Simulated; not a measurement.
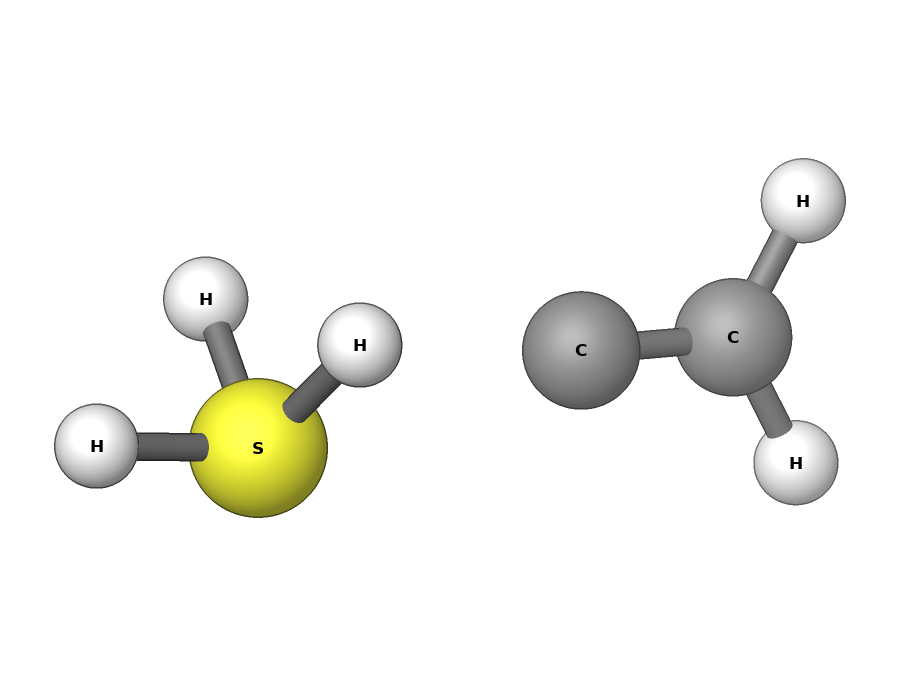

(Drawn from a calculation with the program.)

A ball-and-stick model of a molecule. Every bond is drawn as one stick, whatever its order.

State: charge +1, singlet.

Which formula does it have?

C₂H₅S⁺, 8 atoms: 2 carbon, 5 hydrogen and 1 sulfur. Judged by distances it falls into 2 fragments: C2H2, H3S.

How many bonds of each kind are drawn?

3 S–H, 2 C–H, 1 C–C. Sticks follow a distance rule.

Cost: the PBE0-D4/def2-TZVP run behind this (8 atoms in its input) needed 19 s of wall time on 2 threads of Arm Neoverse V2. The host was shared, and the program was a development build.
